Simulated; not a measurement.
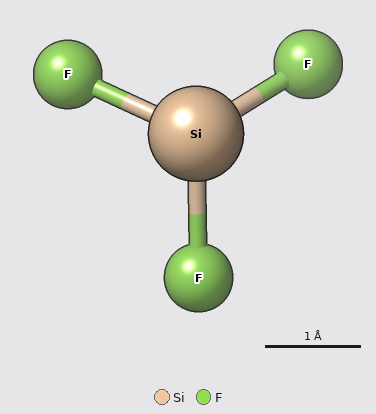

*The input geometry (ball-and-stick view, seen on its broad side).*

Bond lengths as drawn: F–Si 1.57 Å.

# Geometry relaxation of SiF₃

System: SiF₃, multiplicity 2.
Method: wB97X-V/def2-SVP, UKS.

Figures and captions count atoms from 1; the log counts them from 0 in places.

Input:
```yaml
basis:
  gaussian:
    orbitals: def2-SVP
crystal:
  periodic: [false, false, false]
  atoms:
    - {symbol: Si, position_ang: [0.078600, 0.488400, -0.158600]}
    - {symbol: F, position_ang: [-1.011900, 0.906200, -1.204900]}
    - {symbol: F, position_ang: [1.491100, 0.664500, -0.816000]}
    - {symbol: F, position_ang: [-0.019800, 1.452900, 1.073600]}
magnetization:
  spin_polarized: true
  initial_magnetization: 1
hamiltonian:
  xc: {name: wB97X-V}
relax: {}
```

Command:
```bash
dft run job.yaml --threads 1 --pin off --max-ram 3480MiB --events-out events.jsonl --progress --plain --runs-dir runs
```

Log:
```
The last accepted step is kept in runs//last_step.txt (removed where the run ends without a failure and the disk answers)
Functional definition: wB97X-V
  name "wB97X-V"
  parameter omega = 0.3/bohr
  parameter cx = 0.167
  parameter cx1 = 0.603
  parameter cx2 = 1.194
  parameter css0 = 0.556
  parameter css1 = -0.257
  parameter cos0 = 1.219
  parameter cos1 = -1.850
  parameter b = 6.0
  parameter c = 0.01
  exchange = spin_sum(e_x_unif_sr(omega)*poly(b97_u_x, 1 - cx, cx1, cx2)) + cx*exact_x_sr(omega) + exact_x_lr(omega)
  correlation = spin_sum(e_c_pw_same_spin*poly(b97_u_same, css0, css1))
      + integral(e_c_pw_opposite_spin*poly(b97_u_opposite, cos0, cos1)) + vv10(b, c)
581 factors; integrals over basis functions are off by at most 3.4e-4 eV
177 factors; integrals over basis functions are off by at most 4.8e-7 eV
mean field evaluation 1: about -16014.6888 eV, gradient 3.1e1 eV
mean field evaluation 2: about -16014.9128 eV, gradient 3.3e1 eV
mean field evaluation 4: about -16018.0706 eV, gradient 4.1e-1 eV
mean field evaluation 8: about -16018.0779 eV, gradient 5.7e-3 eV
mean field -16018.07785124 eV, -588.6535035899 hartree, gradient 2.9e-5 eV, S^2 0.750901; 0 other end points of the search recorded, 0 dependent functions left out
the calculation of the forces begins
reference -16018.07785136 eV, -588.6535035942 hartree; 21, 20 occupied and 39, 40 virtual orbitals, 581 factors
relax step   1: F+E_penalty+E_count = -16018.07785124 eV  Δ(F+E_penalty+E_count) = +0.000e0 eV  max|allowed force component| = 1.952e0 eV/Å  Δτ_max = 0.0000 Å  (25 SCF iters, accepted)
these checks for a lower state are left out or cut short: starts, cluster_reference, orbital_swaps, neighbouring_geometries, increment
581 factors; integrals over basis functions are off by at most 3.4e-4 eV
177 factors; integrals over basis functions are off by at most 4.9e-7 eV
mean field evaluation 16: about -16018.1435 eV, gradient 1.6e0 eV
mean field -16018.15600217 eV, -588.6563755837 hartree, gradient 3.8e-5 eV, S^2 0.750987; 0 other end points of the search recorded, 0 dependent functions left out
the calculation of the forces begins
reference -16018.15600224 eV, -588.6563755863 hartree; 21, 20 occupied and 39, 40 virtual orbitals, 581 factors
relax step   2: F+E_penalty+E_count = -16018.15600217 eV  Δ(F+E_penalty+E_count) = -7.815e-2 eV  max|allowed force component| = 1.084e0 eV/Å  Δτ_max = 0.0149 Å  (26 SCF iters, accepted)
these checks for a lower state are left out or cut short: starts, cluster_reference, orbital_swaps, neighbouring_geometries, increment
581 factors; integrals over basis functions are off by at most 3.5e-4 eV
177 factors; integrals over basis functions are off by at most 5.0e-7 eV
mean field -16018.19165584 eV, -588.6576858319 hartree, gradient 3.7e-5 eV, S^2 0.751121; 0 other end points of the search recorded, 0 dependent functions left out
the calculation of the forces begins
reference -16018.19165585 eV, -588.6576858321 hartree; 21, 20 occupied and 39, 40 virtual orbitals, 581 factors
relax step   3: F+E_penalty+E_count = -16018.19165584 eV  Δ(F+E_penalty+E_count) = -3.565e-2 eV  max|allowed force component| = 1.686e-2 eV/Å  Δτ_max = 0.0184 Å  (27 SCF iters, accepted)
these checks for a lower state are left out or cut short: starts, cluster_reference, orbital_swaps, neighbouring_geometries, increment
581 factors; integrals over basis functions are off by at most 3.5e-4 eV
177 factors; integrals over basis functions are off by at most 5.0e-7 eV
mean field -16018.19165019 eV, -588.6576856241 hartree, gradient 1.4e-5 eV, S^2 0.751120; 0 other end points of the search recorded, 0 dependent functions left out
the calculation of the forces begins
reference -16018.19165019 eV, -588.6576856244 hartree; 21, 20 occupied and 39, 40 virtual orbitals, 581 factors
relax step   4: F+E_penalty+E_count = -16018.19165019 eV  Δ(F+E_penalty+E_count) = +5.654e-6 eV  max|allowed force component| = 1.917e-2 eV/Å  Δτ_max = 0.0022 Å  (23 SCF iters, rejected (line search))
these checks for a lower state are left out or cut short: starts, cluster_reference, orbital_swaps, neighbouring_geometries, increment
581 factors; integrals over basis functions are off by at most 3.5e-4 eV
177 factors; integrals over basis functions are off by at most 5.0e-7 eV
mean field evaluation 32: about -16018.1874 eV, gradient 7.2e-2 eV
mean field -16018.19167083 eV, -588.6576863828 hartree, gradient 3.1e-5 eV, S^2 0.751120; 0 other end points of the search recorded, 0 dependent functions left out
the calculation of the forces begins
reference -16018.19167084 eV, -588.6576863831 hartree; 21, 20 occupied and 39, 40 virtual orbitals, 581 factors
relax step   5: F+E_penalty+E_count = -16018.19167083 eV  Δ(F+E_penalty+E_count) = -1.499e-5 eV  max|allowed force component| = 8.783e-5 eV/Å  Δτ_max = 0.0010 Å  (19 SCF iters, accepted)
```

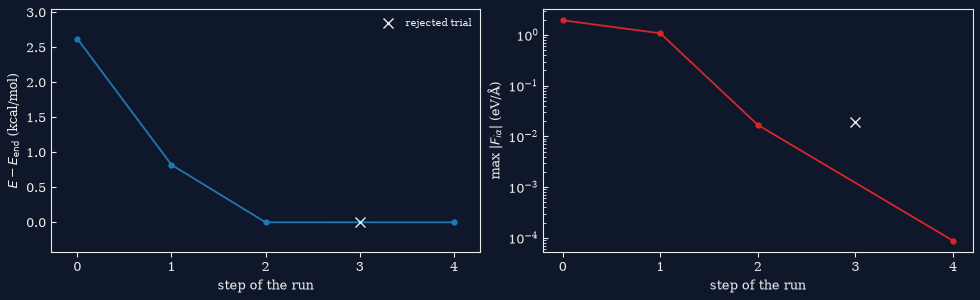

*Progress of the relaxation, step by step (the first geometry is step 0 here and step 1 in the log).*

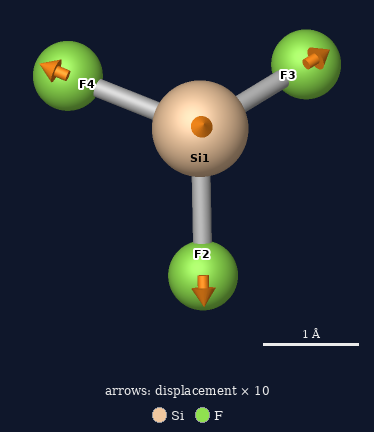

*The starting structure with the displacements as orange arrows, magnified 10 times (ball-and-stick view, seen at a tilt). The two geometries are laid on each other by the best rigid fit.*

The largest moves after the best rigid fit, 0.034 Å, are those of F2, F3 and F4. By element the largest moves are F 0.034 Å, Si 0.027 Å. Among the contacts that change: Si1–F2 1.568 → 1.611 Å. After 4 geometry steps the energy has fallen by 2.62 kcal/mol. The largest force component goes from 2 to under 0.0001 eV/Å. The line search rejected the trial step at point 3 (counted from 0) and went back. (Atoms are counted from 1 in the order of the input.)

```
581 factors; integrals over basis functions are off by at most 3.5e-4 eV
177 factors; integrals over basis functions are off by at most 5.0e-7 eV
mean field -16018.19167083 eV, -588.6576863828 hartree, gradient 3.1e-5 eV, S^2 0.751120; 1 other end points of the search recorded, 0 dependent functions left out
the calculation of the forces begins
reference -16018.19167084 eV, -588.6576863831 hartree; 21, 20 occupied and 39, 40 virtual orbitals, 581 factors
Total energy: -16018.19167084 eV, -588.6576863831 hartree
Atom 0 at     0.074935     0.463073    -0.150979 Å, force    -0.000024     0.000088    -0.000075 eV/Å
Atom 1 at    -1.036505     0.912377    -1.227145 Å, force     0.000005    -0.000042     0.000036 eV/Å
Atom 2 at     1.521956     0.665348    -0.829598 Å, force    -0.000012    -0.000013     0.000055 eV/Å
Atom 3 at    -0.022385     1.471202     1.101822 Å, force     0.000031    -0.000033    -0.000015 eV/Å
Dipole moment:    -0.040255    -0.280386     0.084802 e Å
```

Trajectory as extended XYZ (Å, eV, eV/Å), 5 frames, from step=1 to step=5:
```
4
Properties=species:S:1:pos:R:3:forces:R:3 step=1 energy=-16018.07785
Si    0.0786    0.4884   -0.1586   -0.2817  -1.9518   0.5878
F    -1.0119    0.9062   -1.2049   -1.2246   0.5347  -1.2022
F     1.4911    0.6645   -0.8160    1.6086   0.2618  -0.7630
F    -0.0198    1.4529    1.0736   -0.1023   1.1553   1.3775
4
Properties=species:S:1:pos:R:3:forces:R:3 step=2 energy=-16018.15600
Si    0.0771    0.4782   -0.1555   -0.1565  -1.0838   0.3263
F    -1.0229    0.9086   -1.2147   -0.6566   0.2989  -0.6497
F     1.5048    0.6645   -0.8220    0.8663   0.1523  -0.4135
F    -0.0210    1.4607    1.0862   -0.0532   0.6325   0.7369
4
Properties=species:S:1:pos:R:3:forces:R:3 step=3 energy=-16018.19166
Si    0.0748    0.4621   -0.1507    0.0023   0.0169  -0.0052
F    -1.0360    0.9127   -1.2269   -0.0035  -0.0059  -0.0003
F     1.5215    0.6658   -0.8295    0.0024  -0.0064   0.0006
F    -0.0223    1.4714    1.1012   -0.0012  -0.0046   0.0050
4
Properties=species:S:1:pos:R:3:forces:R:3 step=4 energy=-16018.19165 accepted=F
Si    0.0751    0.4642   -0.1513   -0.0028  -0.0192   0.0057
F    -1.0371    0.9120   -1.2274    0.0046   0.0067   0.0009
F     1.5225    0.6648   -0.8297   -0.0033   0.0075  -0.0003
F    -0.0225    1.4710    1.1025    0.0015   0.0050  -0.0063
4
Properties=species:S:1:pos:R:3:forces:R:3 step=5 energy=-16018.19167
Si    0.0749    0.4631   -0.1510    0.0000   0.0001  -0.0001
F    -1.0365    0.9124   -1.2271    0.0000   0.0000   0.0000
F     1.5220    0.6653   -0.8296    0.0000   0.0000   0.0001
F    -0.0224    1.4712    1.1018    0.0000   0.0000   0.0000
```

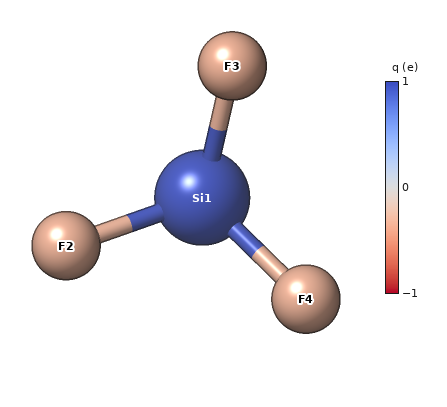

*Mulliken charges, as the colour of each atom (ball-and-stick view, seen on its broad side; atoms are numbered from 1 in the order of the input).*

By element: Si +0.96 and F −0.32 e.

Key numbers:

| quantity | value |
| --- | --- |
| outcome | converged |
| total energy | −588.657686 hartree |
| basis functions | 60 |
| largest force | 0.000 eV/Å |
| ⟨S²⟩ | 0.751 |
| SCF solution under orbital rotations | stable |
| dipole moment | 1.42 D |
| hardware | 1 thread of Arm Neoverse V1, 24 GiB of memory available, shared host |
| wall time | 38 s |
| peak memory | 0.21 GiB |
